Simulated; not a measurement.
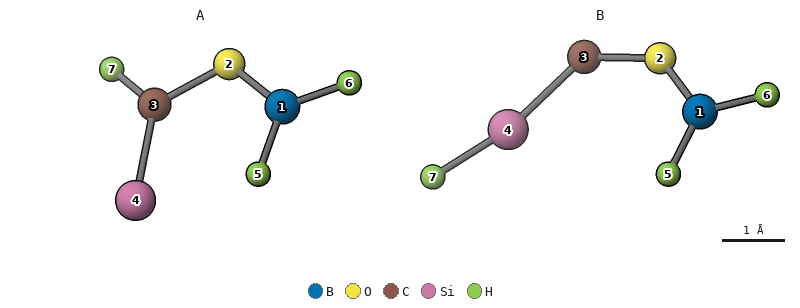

Two geometries of CH$_{3}$BOSi, drawn at one scale. One is the start of a relaxation, the other its converged end. A ball-and-stick model, seen at a tilt.

These are results of RKS PBE0-D4/def2-TZVP, not measurements. (force threshold 0.005 eV/Å; at most 200 steps)

Q: Which of the two is the end point?

A: Structure A is the relaxed one. Over 37 geometry steps the energy falls by 242.7 kJ/mol. The largest force component goes from 2.1 to 0.0019 eV/Å. The atom that moves furthest after the best rigid fit is H7 (2.22 Å). Largest moves by element: H 2.22 Å, Si 1.48 Å, C 0.94 Å, O 0.54 Å, B 0.34 Å. Among the contacts that change: C3–H7 3.162 → 1.088 Å, Si4–H7 1.462 → 2.543 Å, Si4–H5 3.098 → 2.142 Å, B1–Si4 3.357 → 2.856 Å. New bonds form, among them: C3–H7 (3.16 → 1.09 Å). Bonds break, among them: Si4–H7 (1.46 → 2.54 Å). Bond angles that change, for instance: B1–O2–C3 133.2° → 112.4°, O2–C3–Si4 129.2° → 122.3°, O2–B1–H6 117.0° → 122.9°.

Cost: the PBE0-D4/def2-TZVP relaxation behind this (7 atoms in its input) needed 1.7 min of wall time on 2 threads of Arm Neoverse V1. Command: `dft run in.yaml --threads 2 --pin off --events-out ev --progress --plain --max-ram 4352MiB`. The host was shared, so the time is rough. The program was a development build.
